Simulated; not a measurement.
## TaO2: 7 runs along one coordinate

System: TaO2 (slab, 3 atoms in the cell).
Method: DFT PBE+D3(BJ), scalar-relativistic, plane waves, PAW, PAW set soft_1, no spin polarisation.

The 7 runs differ only in the geometry, by a strain of the cell at fixed fractional positions. Against run 4, the strain is εxx = η and εyy = η.

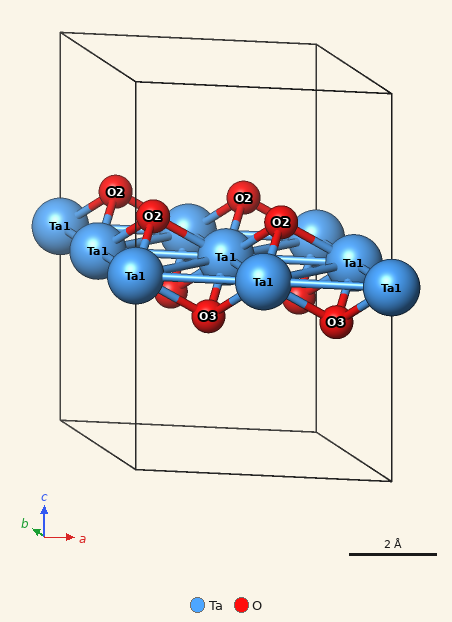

Figure 1. The structure of run 4 (ball-and-stick view of the 2 × 2 repeat of the cell, with the vacuum cut short, seen slightly off an axis; atoms are numbered from 1 in the order of the input). An atom can appear more than once, as a periodic image.

**Input of run 4**
```yaml
crystal:
  lattice:
    - [3.028, 0.0, 0.0]
    - [-1.514, 2.6223249227, 0.0]
    - [0.0, 0.0, 32.0]
  atoms:
    - { symbol: Ta, position: [0.0, 0.0, 0.5] }
    - { symbol: O, position: [0.3333333333, 0.6666666667, 0.53290625] }
    - { symbol: O, position: [0.6666666667, 0.3333333333, 0.46709375] }
  periodic: [true, true, false]
basis:
  ecutwfc: 420
kpoints:
  mp_grid: { grid: [15, 15, 1] }
hamiltonian:
  xc: pbe
  pseudopotentials: { kind: paw, paw: { folder: soft_1 } }
  dispersion: d3bj
scf:
  occupations: { method: gaussian, width: 0.1 }
output:
  forces: true
  stress: true
  eigenvalues: true
```

Command:
```bash
dft run input.yaml --threads 1 --pin off --max-ram 3072MiB --backend cpu --events-out ev --progress --plain --runs-dir out
```

Lattice vectors (Å) and fractional positions of run 4:
```
   3.028000    0.000000    0.000000
  -1.514000    2.622325    0.000000
   0.000000    0.000000   32.000000
Ta  0.000000  0.000000  0.500000
O   0.333333  0.666667  0.532906
O   0.666667  0.333333  0.467094
```

Run 3 differs from it as follows:
```diff
-    - [3.028, 0.0, 0.0]
-    - [-1.514, 2.6223249227, 0.0]
+    - [2.978, 0.0, 0.0]
+    - [-1.489, 2.5790236525, 0.0]
```

**Results, with one run withheld**

```csv
run,strain parameter η (%),"free energy per atom, from the lowest run given (meV)"
1,−4.9868,261.74
2,−3.3355,142.75
3,−1.6513,?
4,0.0000,15.66
5,1.6843,0.00
6,3.3355,11.23
7,5.0198,46.50
```

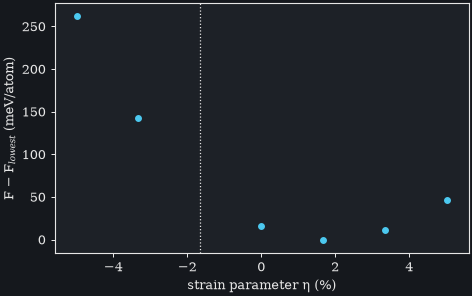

Figure 2. Free energy per atom of the runs given; the dotted line marks run 3.

What should run 3 give?

A cubic polynomial in the coordinate, fitted to the 6 runs given, misses them by at most 0.25 meV per atom. With x = η − 0.2862, it reads F = 10.686 − 14.982 x + 5.4331 x² − 0.14246 x³ (meV per atom). At run 3 it gives 61.15 meV per atom, and the run itself gives 61.22. The fit has its minimum at η = 1.7491 %.

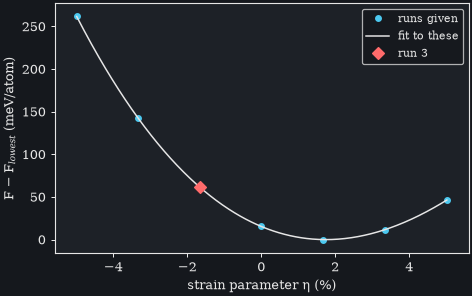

Figure 3. The fit and the withheld run.

**Output, shortened to warnings, some set-up lines, iterations and results (run 3)**
```
Basis set: ecut = 420 eV, 4691 PW (Γ), exchange–correlation on 40×40×432 points (8 copies of the dense FFT grid, shifted against one another)
Symmetry: 12 space group operations
k-points: 27 of 225
Initial density: superposition of atomic densities (neutral atoms: chi_scale 0, normalization atom)
[...]
SCF iter   1: F=—  HF=-11073.439942 eV  |F-HF|=—  |Δ(HF+E_count)|=         —  Δρ=7.01e-2  dr2=1.20e1  ethr=3.10e-3  ⟨swp⟩=12.2  Hψ=4005  notcnv=0
SCF iter   2: F=—  HF=-11070.779722 eV  |F-HF|=—  |Δ(HF+E_count)|=    2.66e0  Δρ=3.42e-2  dr2=1.82e0  ethr=3.10e-3  ⟨swp⟩=5.9  Hψ=1805  notcnv=0  defer=5
SCF iter   3: F=—  HF=-11070.319735 eV  |F-HF|=—  |Δ(HF+E_count)|=   4.60e-1  Δρ=1.01e-2  dr2=2.59e-1  ethr=3.10e-3  ⟨swp⟩=4.4  Hψ=1401  notcnv=0  defer=4
SCF iter   4: F=—  HF=-11070.265995 eV  |F-HF|=—  |Δ(HF+E_count)|=   5.37e-2  Δρ=2.49e-3  dr2=1.45e-2  ethr=1.03e-3  ⟨swp⟩=3.8  Hψ=1077  notcnv=0  defer=4
SCF iter   5: F=—  HF=-11070.266054 eV  |F-HF|=—  |Δ(HF+E_count)|=   5.87e-5  Δρ=3.33e-4  dr2=1.40e-4  ethr=5.79e-5  ⟨swp⟩=3.3  Hψ=1143  notcnv=0  defer=4
SCF iter   6: F=—  HF=-11070.266268 eV  |F-HF|=—  |Δ(HF+E_count)|=   2.15e-4  Δρ=7.71e-5  dr2=2.44e-5  ethr=5.59e-7  ⟨swp⟩=3.8  Hψ=1138  notcnv=0  defer=4
SCF iter   7: F=—  HF=-11070.266318 eV  |F-HF|=—  |Δ(HF+E_count)|=   4.95e-5  Δρ=1.73e-5  dr2=1.01e-6  ethr=9.78e-8  ⟨swp⟩=3.6  Hψ=999  notcnv=0  defer=4
SCF iter   8: F=-11070.266319 eV  HF=-11070.266319 eV  |F-HF|=8.11e-8  |Δ(HF+E_count)|=   1.50e-6  Δρ=2.09e-6  dr2=8.26e-9  ethr=4.00e-10  ⟨swp⟩=18.2  Hψ=4089  notcnv=0
SCF 1 converged in 8 iterations: F = -11070.266319 eV  dr2 = 8.26e-9
SCF converged after 8 iterations
Free energy (F): -11070.266319 eV
Harris-Foulkes:  -11070.266319 eV  (|F-HF|=8.11e-8)
Internal energy: -11070.253824 eV  (E = F + TS)
E sigma→0 (E₀):  -11070.260072 eV
Entropy (-TS):   -0.012495 eV (-4.165 meV/atom)
Fermi energy:    -4.512865 eV
--- Per-component energies (eV) ---
  E_band       = -635.215888
  E_kinetic    = 735.222718
  E_local      = -52776.412414  (includes V_loc(G=0)·N_el)
  E_nonlocal   = 95.459963
  E_hartree    = 25959.332372
  E_xc         = -465.393045
  E_vxc        = -417.561468  (∫ρ·V_xc dr)
  E_paw        = -8631.067131  (= ΣΔE_a)
  E_vpaw       = -190.596086  (= ΣTr[D̂ρ^β])
  E_aug_tail   = 0.001734  (compensation charges beyond the density's cutoff)
  E_ewald      = 24013.029723
  E_disp       = -0.427744  (pairwise vdW)
  E_smearing   = -0.012495  (= −TS)
  E_closure    = -0.000000  (closes the sum)
  Σ components = -11070.266319   (vs F -11070.266319, Δ=0.00e0)
--- Forces (eV/Å), atoms counted from 1 ---
  atom   1  Ta     0.00000000     0.00000000     0.00000000
  atom   2  O      0.00000000    -0.00000000     2.20567775
  atom   3  O     -0.00000000     0.00000000    -2.20567775
  max |Σ_I F_I| component: 4.44e-16 eV/Å
--- 2D stress c σ (N/m, compression-positive) ---
       11.526318       0.000000       0.000000
        0.000000      11.526318       0.000000
        0.000000       0.000000       0.000000
  P = ½ c Tr σ = 11.5263 N/m
```

Notes: Spin–orbit coupling is left out, which matters for Ta. The cell holds an odd number of electrons but the run has no spin polarisation, so a band is left half filled.

Time and hardware: 7 timed runs behind this (PBE+D3(BJ) single point; inputs of 3 atoms) needed 5.2 to 6.3 s of wall time each (median 5.6 s), on one thread of Intel Xeon Platinum 8488C (Sapphire Rapids). The hosts were shared, so the times are rough. The program was a development build.
